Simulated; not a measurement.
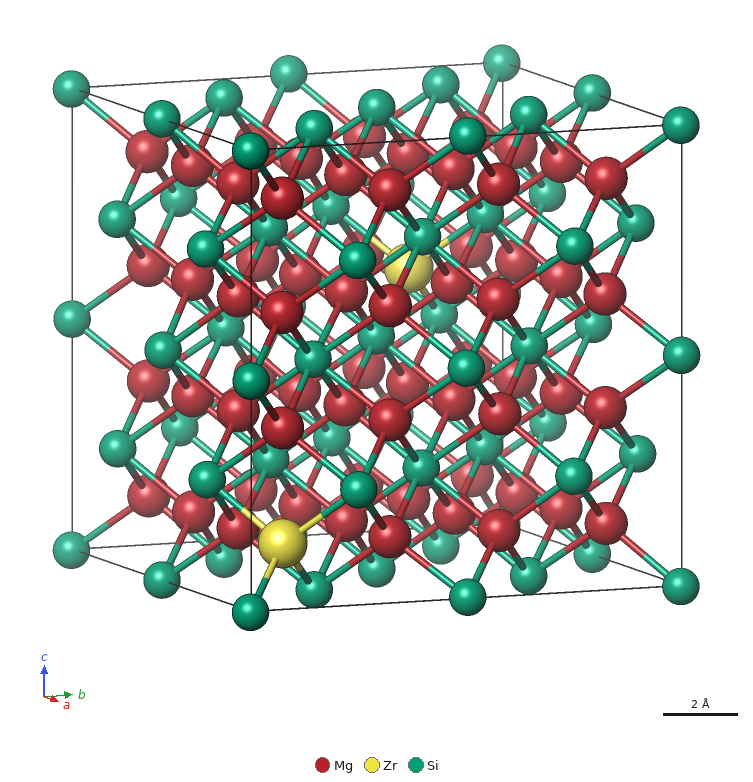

Figure 1. The input geometry (ball-and-stick view of the cell of the calculation, seen slightly off an axis). An atom can appear more than once, as a periodic image. Near neighbours in the periodic cell (some may lie outside the picture): Mg has 4 Si at 2.63 to 2.82 Å; Zr has 4 Si at 2.72 to 2.77 Å; Si has 7 Mg at 2.69 to 2.80 Å and 1 Zr at 2.72 to 2.77 Å; Si has 8 Mg at 2.63 to 2.82 Å.

Geometry relaxation, with input and output: Mg₆₂Zr₂Si₃₂ (part 1 of 2)

The run: geometry relaxation of Mg₆₂Zr₂Si₃₂ (defect cell, 96 atoms in the cell). Method and program: DFT, PBEsol, PAW, plane waves.

### What the program printed
```
Pseudopotentials: kind: paw
Functional definition: PBEsol
  exchange = pbesol_x
  correlation = pbesol_c
Crystal: 96 atoms, lattice volume = 2024.044 Å³
Basis set: ecut = 420 eV, 39607 PW (Γ), exchange–correlation on 180×180×180 points (8 copies of the dense FFT grid, shifted against one another)
Bands: 482, of which v1, the nominal top of the filled ones, is band 386 counted from 1 (385 counted from 0)
Symmetry: 1 space group operations
k-points: 1
Non-local potential: Mg, projectors of the file, l = 0: 3, l = 1: 2, l = 2: 1
Non-local potential: Zr, projectors of the file, l = 0: 3, l = 1: 2, l = 2: 2, l = 3: 2
Non-local potential: Si, projectors of the file, l = 0: 2, l = 1: 2, l = 2: 2
PAW form: soft (Blöchl's): semilocal exchange-correlation on the pseudo side does not see the compensation charge
PAW frozen core: Mg, regenerated for the run's functional, and the local potential with it (the file was generated under x = pbe(κ = 0.804, μ = 0.2195149727645171), c = pbe(β = 0.06672455060314922))
PAW frozen core: Zr, regenerated for the run's functional, and the local potential with it (the file was generated under x = pbe(κ = 0.804, μ = 0.2195149727645171), c = pbe(β = 0.06672455060314922))
PAW frozen core: Si, regenerated for the run's functional, and the local potential with it (the file was generated under x = pbe(κ = 0.804, μ = 0.2195149727645171), c = pbe(β = 0.06672455060314922))
PAW one-centre angular grid: Mg, 110 points (default); XC on 64 Gauss nodes
PAW one-centre angular grid: Zr, 590 points (default); XC on 64 Gauss nodes
PAW one-centre angular grid: Si, 110 points (default); XC on 64 Gauss nodes
Initial density: superposition of atomic densities (neutral atoms: chi_scale 0, normalization atom), corrected by the library's trained network
Initial wavefunctions: pseudopotential atomic-orbital guess
Functional: x = pbesol(κ = 0.804, μ = 0.12345679012345678), c = pbesol(β = 0.046)
SCF iter   1: F=—  HF=-146707.065193 eV  |F-HF|=—  |Δ(HF+E_count)|=         —  Δρ=6.58e-3  dr2=2.47e0  ethr=1.77e-3  ⟨swp⟩=7.0  Hψ=1783  notcnv=0  defer=54
preconditioner: auto → Resta (q_TF=auto, 2.323 Å⁻¹)  ε∞=5.6  [insulator: Δε(μ)=0.056 eV  Ē_g=6.231 eV  σ=0.010 eV  W_gap=0.88  n_scr=436 (ndim 8)  ℏωp=13.3 eV  f_vac=0.006  D(μ)=26.29/eV (n_scr^D=122)  ε∞_Penn≈5.6]
SCF iter   2: F=—  HF=-146706.604656 eV  |F-HF|=—  |Δ(HF+E_count)|=   4.61e-1  Δρ=3.72e-3  dr2=7.34e-1  ethr=3.20e-4  ⟨swp⟩=2.0  Hψ=696  notcnv=0  defer=83
SCF iter   3: F=—  HF=-146706.406573 eV  |F-HF|=—  |Δ(HF+E_count)|=   1.98e-1  Δρ=7.05e-4  dr2=1.84e-2  ethr=9.51e-5  ⟨swp⟩=2.0  Hψ=534  notcnv=0  defer=87
SCF iter   4: F=—  HF=-146706.406250 eV  |F-HF|=—  |Δ(HF+E_count)|=   3.23e-4  Δρ=2.44e-4  dr2=2.04e-3  ethr=2.39e-6  ⟨swp⟩=2.0  Hψ=776  notcnv=0  defer=87
SCF iter   5: F=—  HF=-146706.406702 eV  |F-HF|=—  |Δ(HF+E_count)|=   4.52e-4  Δρ=6.65e-5  dr2=2.06e-4  ethr=2.64e-7  ⟨swp⟩=2.0  Hψ=444  notcnv=0  defer=87
SCF iter   6: F=—  HF=-146706.406742 eV  |F-HF|=—  |Δ(HF+E_count)|=   4.04e-5  Δρ=2.34e-5  dr2=5.03e-5  ethr=2.67e-8  ⟨swp⟩=2.0  Hψ=526  notcnv=0  defer=87
SCF iter   7: F=-146706.406723 eV  HF=-146706.406742 eV  |F-HF|=1.88e-5  |Δ(HF+E_count)|=   5.66e-8  Δρ=1.09e-5  dr2=2.07e-5  ethr=2.91e-9  ⟨swp⟩=15.0  Hψ=2925  notcnv=0
SCF 1 converged in 7 iterations: F = -146706.406723 eV  dr2 = 2.07e-5
  greatest PAW one-centre occupation: 1.000 electrons in one spin orbital (limit 2), on the Mg atom at site 50 (counted from 0), in its partial waves of l = 0
relax step   1: F+E_penalty+E_count = -146706.40672304 eV  Δ(F+E_penalty+E_count) = +0.000e0 eV  max|allowed force component| = 6.068e-1 eV/Å  Δτ_max = 0.0000 Å  (7 SCF iters, dr2 threshold 2.25e-5 eV, accepted)
Initial density: handed on by an earlier stage of this run
Initial wavefunctions: those handed on with the density
iter 1 solved again at ethr=2.49e-4 eV; its pass at ethr=3.10e-3 eV (dr2=1.92e0 eV) is discarded
SCF iter   1: F=—  HF=-146706.873501 eV  |F-HF|=—  |Δ(HF+E_count)|=         —  Δρ=5.05e-3  dr2=1.92e0  ethr=2.49e-4  ⟨swp⟩=1.0  Hψ=1503  notcnv=0  defer=87
preconditioner: auto → Resta (q_TF=auto, 2.323 Å⁻¹)  ε∞=5.5  [insulator: Δε(μ)=0.034 eV  Ē_g=6.263 eV  σ=0.010 eV  W_gap=0.68  n_scr=436 (ndim 8)  ℏωp=13.3 eV  f_vac=0.001  D(μ)=64.27/eV (n_scr^D=460)  ε∞_Penn≈5.5]
SCF iter   2: F=—  HF=-146706.668849 eV  |F-HF|=—  |Δ(HF+E_count)|=   2.05e-1  Δρ=2.39e-3  dr2=2.73e-1  ethr=2.48e-4  ⟨swp⟩=2.0  Hψ=469  notcnv=0  defer=87
SCF iter   3: F=—  HF=-146706.634969 eV  |F-HF|=—  |Δ(HF+E_count)|=   3.39e-2  Δρ=5.46e-4  dr2=7.64e-3  ethr=3.53e-5  ⟨swp⟩=3.0  Hψ=526  notcnv=0  defer=87
SCF iter   4: F=—  HF=-146706.635796 eV  |F-HF|=—  |Δ(HF+E_count)|=   8.27e-4  Δρ=1.08e-4  dr2=7.26e-4  ethr=9.90e-7  ⟨swp⟩=2.0  Hψ=627  notcnv=0  defer=87
SCF iter   5: F=—  HF=-146706.635782 eV  |F-HF|=—  |Δ(HF+E_count)|=   1.41e-5  Δρ=3.43e-5  dr2=1.92e-4  ethr=9.41e-8  ⟨swp⟩=2.0  Hψ=485  notcnv=0  defer=87
SCF iter   6: F=-146706.635768 eV  HF=-146706.635771 eV  |F-HF|=3.38e-6  |Δ(HF+E_count)|=   1.08e-5  Δρ=1.16e-5  dr2=7.56e-6  ethr=2.98e-9  ⟨swp⟩=10.0  Hψ=2136  notcnv=0
SCF 2 converged in 6 iterations: F = -146706.635768 eV  dr2 = 7.56e-6
  greatest PAW one-centre occupation: 1.000 electrons in one spin orbital (limit 2), on the Mg atom at site 25 (counted from 0), in its partial waves of l = 0
relax step   2: F+E_penalty+E_count = -146706.63576801 eV  Δ(F+E_penalty+E_count) = -2.290e-1 eV  max|allowed force component| = 7.907e-1 eV/Å  Δτ_max = 0.1879 Å  (6 SCF iters, dr2 threshold 2.30e-5 eV, accepted)
SCF iter   1: F=—  HF=-146707.047005 eV  |F-HF|=—  |Δ(HF+E_count)|=         —  Δρ=2.47e-3  dr2=3.97e-1  ethr=6.10e-4  ⟨swp⟩=5.0  Hψ=879  notcnv=0  defer=82
preconditioner: auto → Resta (q_TF=auto, 2.323 Å⁻¹)  ε∞=5.5  [insulator: Δε(μ)=0.037 eV  Ē_g=6.269 eV  σ=0.010 eV  W_gap=0.71  n_scr=436 (ndim 8)  ℏωp=13.3 eV  f_vac=0.000  D(μ)=64.19/eV (n_scr^D=460)  ε∞_Penn≈5.5]
SCF iter   2: F=—  HF=-146707.009040 eV  |F-HF|=—  |Δ(HF+E_count)|=   3.80e-2  Δρ=1.20e-3  dr2=5.37e-2  ethr=5.14e-5  ⟨swp⟩=2.0  Hψ=563  notcnv=0  defer=87
SCF iter   6: F=-146707.006147 eV  HF=-146707.006149 eV  |F-HF|=1.98e-6  |Δ(HF+E_count)|=   3.39e-6  Δρ=6.57e-6  dr2=3.17e-6  ethr=5.06e-9  ⟨swp⟩=10.0  Hψ=1839  notcnv=0
SCF 3 converged in 6 iterations: F = -146707.006147 eV  dr2 = 3.17e-6
relax step   3: F+E_penalty+E_count = -146707.00614694 eV  Δ(F+E_penalty+E_count) = -3.704e-1 eV  max|allowed force component| = 7.179e-2 eV/Å  Δτ_max = 0.0914 Å  (6 SCF iters, dr2 threshold 3.91e-5 eV, accepted)
SCF iter   1: F=—  HF=-146706.999969 eV  |F-HF|=—  |Δ(HF+E_count)|=         —  Δρ=4.95e-4  dr2=9.82e-3  ethr=2.68e-5  ⟨swp⟩=3.0  Hψ=719  notcnv=0  defer=87
preconditioner: auto → Resta (q_TF=auto, 2.323 Å⁻¹)  ε∞=5.5  [insulator: Δε(μ)=0.050 eV  Ē_g=6.266 eV  σ=0.010 eV  W_gap=0.84  n_scr=436 (ndim 8)  ℏωp=13.3 eV  f_vac=0.000  D(μ)=38.73/eV (n_scr^D=250)  ε∞_Penn≈5.5]
SCF iter   2: F=—  HF=-146706.998626 eV  |F-HF|=—  |Δ(HF+E_count)|=   1.34e-3  Δρ=2.74e-4  dr2=2.44e-3  ethr=1.27e-6  ⟨swp⟩=2.0  Hψ=589  notcnv=0  defer=87
SCF iter   3: F=—  HF=-146706.999531 eV  |F-HF|=—  |Δ(HF+E_count)|=   9.05e-4  Δρ=4.44e-5  dr2=6.63e-5  ethr=3.16e-7  ⟨swp⟩=2.0  Hψ=532  notcnv=0  defer=87
SCF iter   4: F=—  HF=-146707.001522 eV  |F-HF|=—  |Δ(HF+E_count)|=   1.99e-3  Δρ=1.35e-5  dr2=8.53e-6  ethr=8.59e-9  ⟨swp⟩=2.0  Hψ=718  notcnv=0  defer=87
SCF iter   5: F=—  HF=-146707.001522 eV  |F-HF|=—  |Δ(HF+E_count)|=   1.91e-7  Δρ=3.79e-6  dr2=1.98e-6  ethr=1.11e-9  ⟨swp⟩=2.0  Hψ=532  notcnv=0  defer=87
SCF iter   6: F=—  HF=-146707.001522 eV  |F-HF|=—  |Δ(HF+E_count)|=   5.20e-8  Δρ=1.40e-6  dr2=1.81e-7  ethr=2.57e-10  ⟨swp⟩=2.0  Hψ=465  notcnv=0  defer=87
SCF iter   7: F=-146707.001522 eV  HF=-146707.001522 eV  |F-HF|=1.34e-8  |Δ(HF+E_count)|=   4.95e-9  Δρ=4.89e-7  dr2=2.28e-8  ethr=1.30e-11  ⟨swp⟩=9.0  Hψ=1856  notcnv=0
SCF 4 converged in 7 iterations: F = -146707.001522 eV  dr2 = 2.28e-8
relax step   4: F+E_penalty+E_count = -146707.00152181 eV  Δ(F+E_penalty+E_count) = +4.625e-3 eV  max|allowed force component| = 8.181e-2 eV/Å  Δτ_max = 0.0273 Å  (7 SCF iters, rejected (line search))
SCF iter   1: F=—  HF=-146707.013679 eV  |F-HF|=—  |Δ(HF+E_count)|=         —  Δρ=4.25e-4  dr2=5.41e-3  ethr=9.11e-6  ⟨swp⟩=4.0  Hψ=772  notcnv=0  defer=87
preconditioner: auto → Resta (q_TF=auto, 2.323 Å⁻¹)  ε∞=5.5  [insulator: Δε(μ)=0.037 eV  Ē_g=6.265 eV  σ=0.010 eV  W_gap=0.72  n_scr=436 (ndim 8)  ℏωp=13.3 eV  f_vac=0.000  D(μ)=61.98/eV (n_scr^D=460)  ε∞_Penn≈5.5]
SCF iter   2: F=—  HF=-146707.012900 eV  |F-HF|=—  |Δ(HF+E_count)|=   7.78e-4  Δρ=2.40e-4  dr2=1.49e-3  ethr=7.01e-7  ⟨swp⟩=1.0  Hψ=555  notcnv=0  defer=87
SCF iter   3: F=—  HF=-146707.014048 eV  |F-HF|=—  |Δ(HF+E_count)|=   1.15e-3  Δρ=3.45e-5  dr2=6.58e-5  ethr=1.93e-7  ⟨swp⟩=2.0  Hψ=531  notcnv=0  defer=87
SCF iter   4: F=—  HF=-146707.015919 eV  |F-HF|=—  |Δ(HF+E_count)|=   1.87e-3  Δρ=1.25e-5  dr2=9.37e-6  ethr=8.53e-9  ⟨swp⟩=2.0  Hψ=531  notcnv=0  defer=87
SCF iter   5: F=—  HF=-146707.015919 eV  |F-HF|=—  |Δ(HF+E_count)|=   1.63e-7  Δρ=3.72e-6  dr2=1.22e-6  ethr=1.21e-9  ⟨swp⟩=2.0  Hψ=532  notcnv=0  defer=87
SCF iter   6: F=-146707.015919 eV  HF=-146707.015919 eV  |F-HF|=3.41e-8  |Δ(HF+E_count)|=   4.30e-8  Δρ=1.03e-6  dr2=7.00e-8  ethr=1.30e-11  ⟨swp⟩=9.0  Hψ=2164  notcnv=0
SCF 5 converged in 6 iterations: F = -146707.015919 eV  dr2 = 7.00e-8
relax step   5: F+E_penalty+E_count = -146707.01591900 eV  Δ(F+E_penalty+E_count) = -9.772e-3 eV  max|allowed force component| = 1.904e-2 eV/Å  Δτ_max = 0.0133 Å  (6 SCF iters, accepted)
```

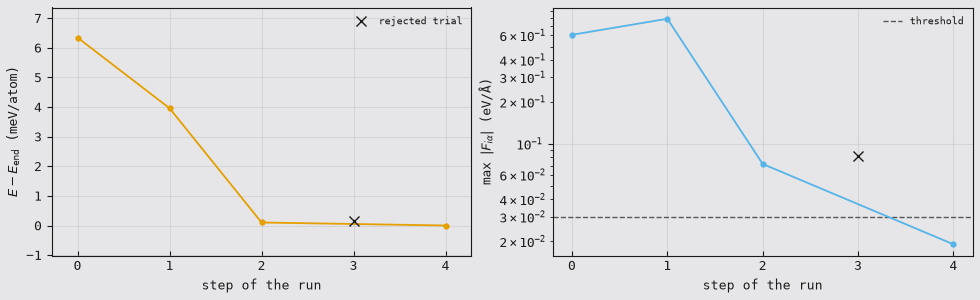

Figure 2. Progress of the relaxation, step by step (the first geometry is step 0 here and step 1 in the log).

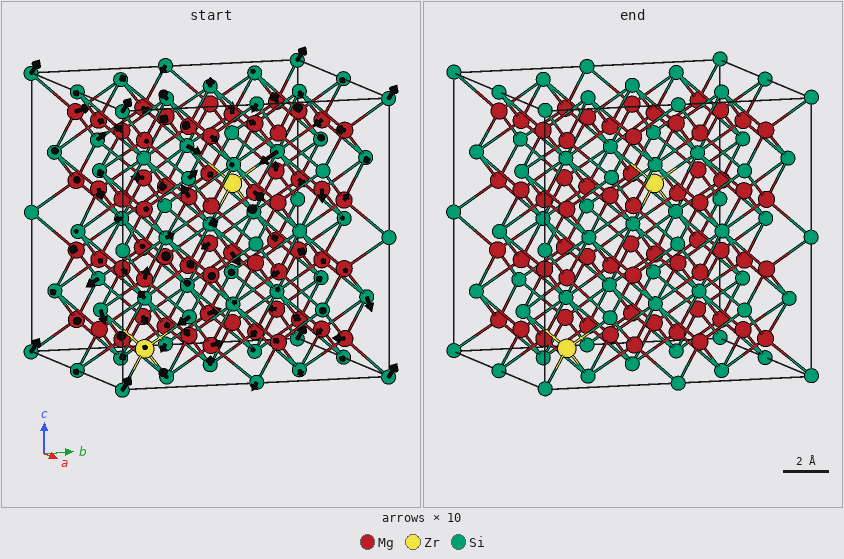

Figure 3. Before (left) and after (right) the relaxation, at one scale (ball-and-stick view of the cell of the calculation, seen slightly off an axis). The black arrows give the displacements, magnified 10 times. Over 4 geometry steps the energy falls by 6.3 meV per atom. Largest force component: 0.61 eV/Å at the start, 0.019 eV/Å at the end. The line search rejected the trial step at point 3 (counted from 0) and went back. Si96 moves most: 0.11 Å. By element the largest moves are Si 0.11 Å, Mg 0.08 Å, Zr 0.02 Å. The lattice vectors keep their values. Among the contacts that change: Mg34–Si96 2.692 → 2.800 Å, Mg25–Si67 2.631 → 2.738 Å, Zr64–Si89 2.752 → 2.656 Å, Mg12–Si72 2.698 → 2.793 Å. Among the angles that change: Si84–Mg50–Si96 110.6° → 105.1°, Si77–Mg43–Si89 110.3° → 105.0°, Si65–Mg52–Si77 109.6° → 105.7°. (Atoms are counted from 1 in the order of the input.)

```
SCF converged after 6 iterations
Free energy (F): -146707.015919 eV
Harris-Foulkes:  -146707.015919 eV  (|F-HF|=3.41e-8)
Internal energy: -146706.995668 eV  (E = F + TS)
E sigma→0 (E₀):  -146707.005794 eV
Entropy (-TS):   -0.020251 eV (-0.211 meV/atom)
Fermi energy:    6.406828 eV
--- Per-component energies (eV) ---
  E_band       = -21903.387884
  E_kinetic    = 6622.930148
  E_local      = -106591.096695  (includes V_loc(G=0)·N_el)
  E_nonlocal   = 6962.758432
  E_hartree    = 38583.384673
  E_xc         = -3839.226035
  E_vxc        = -4173.504970  (∫ρ·V_xc dr)
  E_paw        = -39197.017461  (= ΣΔE_a)
  E_vpaw       = -1891.252771  (= ΣTr[D̂ρ^β])
  E_aug_tail   = 0.000080  (compensation charges beyond the density's cutoff)
  E_ewald      = -49253.719653
  E_core_change = 4.990843  (= ΣΔE_core)
  E_smearing   = -0.020251  (= −TS)
  E_closure    = -0.000000  (closes the sum)
  Σ components = -146707.015919   (vs F -146707.015919, Δ=0.00e0)
--- Forces (eV/Å), atoms counted from 1 ---
  atom   1  Mg     0.00049380     0.00424447     0.00253999
  atom   2  Mg     0.00325459     0.00654468    -0.00376750
  atom   3  Mg     0.00219618    -0.00481767    -0.00064278
  atom   4  Mg    -0.00313365    -0.00033928     0.00239435
  atom   5  Mg    -0.00542040    -0.00257857     0.00361882
  atom   6  Mg    -0.01012070    -0.00209033    -0.00271885
  atom   7  Mg    -0.00336863     0.00050919    -0.00108778
  atom   8  Mg    -0.00441216    -0.00006361     0.00058041
  atom   9  Mg     0.00058290    -0.00242877    -0.00274827
  atom  10  Mg    -0.00659947    -0.00124341    -0.00612417
  atom  11  Mg    -0.00621124     0.00796573    -0.00331562
  atom  12  Mg    -0.00270847    -0.00574444     0.00028114
  atom  13  Mg    -0.00320705    -0.00831326     0.00398771
  atom  14  Mg     0.00352728     0.00020956    -0.00482969
  atom  15  Mg     0.00219400    -0.00160643    -0.00114764
  atom  16  Mg    -0.00211446    -0.00160885    -0.00422257
  atom  17  Mg    -0.00008721    -0.00571847    -0.00909729
  atom  18  Mg    -0.00611611    -0.00187319    -0.00055590
  atom  19  Mg    -0.00550575    -0.00586508    -0.00272903
  atom  20  Mg    -0.00810365     0.01034118    -0.00948518
  atom  21  Mg     0.00142968    -0.00706568    -0.01499741
  atom  22  Mg    -0.00416260    -0.00350952     0.00362952
  atom  23  Mg     0.00545825    -0.00576352    -0.00447774
  atom  24  Mg     0.00191309     0.00837615     0.00083688
  atom  25  Mg    -0.00069008    -0.00070781     0.00518032
  atom  26  Mg     0.00260424     0.00284584     0.00963901
  atom  27  Mg     0.01819524     0.00960819     0.01903818
  atom  28  Mg    -0.00476606     0.00159437    -0.00020005
  atom  29  Mg    -0.00304225    -0.00454877    -0.00061488
  atom  30  Mg     0.00504133    -0.00601024    -0.00905761
  atom  31  Mg     0.00358939    -0.01163412    -0.01708663
  atom  32  Mg    -0.00470927     0.00704883    -0.00145841
  atom  33  Mg    -0.00117809    -0.00536795     0.00055894
  atom  34  Mg    -0.00111557    -0.00374848     0.00865596
  atom  35  Mg    -0.00361200     0.00255751    -0.00085612
  atom  36  Mg    -0.00061682     0.00201502    -0.01282993
  atom  37  Mg    -0.00506770    -0.01724829     0.00481913
  atom  38  Mg     0.00021793    -0.00233000     0.00522075
  atom  39  Mg     0.00687484    -0.00264634    -0.00461780
  atom  40  Mg     0.00676121     0.01714725     0.00146009
  atom  41  Mg     0.00266242    -0.00072673     0.00516511
  atom  42  Mg    -0.00906833     0.00940804    -0.00232640
  atom  43  Mg    -0.00812858     0.00415602    -0.00776643
  atom  44  Mg     0.00174264    -0.00423274     0.00120984
  atom  45  Mg     0.01111447     0.01888197     0.01227904
  atom  46  Mg    -0.00635418     0.00183371     0.00475588
  atom  47  Mg     0.00385210     0.00228404     0.00052798
  atom  48  Mg     0.00555410     0.01210772     0.00185548
  atom  49  Mg     0.01052390    -0.00069055     0.01231013
  atom  50  Mg    -0.00716955     0.00164203     0.01006662
  atom  51  Mg    -0.00217329    -0.01079107     0.00361657
  atom  52  Mg     0.00813778     0.01271785     0.00955032
  atom  53  Mg     0.00098527    -0.00124684    -0.00424997
  atom  54  Mg     0.00061680     0.00221464     0.00080798
  atom  55  Mg     0.00079046     0.00185448    -0.00111750
  atom  56  Mg     0.00095936    -0.00213283     0.00504119
  atom  57  Mg     0.00370496     0.00319600    -0.00650371
  atom  58  Mg     0.00490721    -0.00406212    -0.00044725
  atom  59  Mg     0.01051057    -0.00344682    -0.01138353
  atom  60  Mg    -0.00416536     0.00717013    -0.00161858
  atom  61  Mg    -0.00676665    -0.00191547     0.00295548
  atom  62  Mg     0.00569168    -0.00487629     0.00406036
  atom  63  Zr    -0.01227281     0.00004748    -0.00587088
  atom  64  Zr     0.00042630    -0.00844951    -0.00000265
  atom  65  Si     0.00432239     0.00566066    -0.00048915
  atom  66  Si     0.00191268    -0.00230400     0.00384187
  atom  67  Si    -0.00037859    -0.00280609    -0.00503038
  atom  68  Si     0.00401897     0.00531890     0.00436947
  atom  69  Si    -0.00008244    -0.00067286    -0.01289276
  atom  70  Si    -0.00401582    -0.00176807     0.00821163
  atom  71  Si     0.00060101     0.00634653    -0.00345155
  atom  72  Si    -0.00305868     0.00171779    -0.00051689
  atom  73  Si    -0.00460798    -0.00898293     0.00416769
  atom  74  Si    -0.00391269     0.00143516    -0.00460530
  atom  75  Si    -0.00389488    -0.00264332     0.00239218
  atom  76  Si     0.00044982    -0.00618294     0.00064446
  atom  77  Si    -0.00061614    -0.00916367     0.00178982
  atom  78  Si     0.00240751    -0.00112723    -0.00306702
  atom  79  Si     0.00461271     0.00431505     0.00372818
  atom  80  Si    -0.00330406    -0.00521177     0.00354220
  atom  81  Si     0.00337852     0.00368458    -0.00228530
  atom  82  Si     0.00251879    -0.00147201     0.00471214
  atom  83  Si    -0.00083731    -0.00472465     0.00654749
  atom  84  Si     0.00418266     0.00872109     0.00451752
  atom  85  Si     0.00383400     0.00096240    -0.00107620
  atom  86  Si    -0.00168414     0.00033033     0.00597354
  atom  87  Si     0.01221082    -0.00198786     0.00357532
  atom  88  Si     0.00022789     0.00085704     0.00176100
  atom  89  Si    -0.00055491    -0.00690619     0.00507665
  atom  90  Si     0.00232421    -0.00255326    -0.00482633
  atom  91  Si     0.00644062     0.00765494     0.00221606
  atom  92  Si     0.00094887     0.00664695    -0.00471420
  atom  93  Si     0.00326466    -0.00407020    -0.00163214
  atom  94  Si    -0.00629165     0.00218878    -0.00742297
  atom  95  Si    -0.00903024     0.00497727     0.00495655
  atom  96  Si     0.00028981     0.00072074    -0.00666977
  max |Σ_I F_I| component: 4.02e-5 eV/Å
--- Band table (eV) ---
```

Run time: the PBEsol relaxation behind this (96 atoms in its input) took 8.6 s (wall time) on one NVIDIA H100 GPU, with 4 threads of AMD EPYC 7R13. Command: `dft run in.yaml --threads 4 --pin off --max-ram 42750MiB --runs-dir r --events-out ev --progress --plain --backend cuda --devices 0, --max-vram 37GiB`. The host was shared, and the program was a development build.
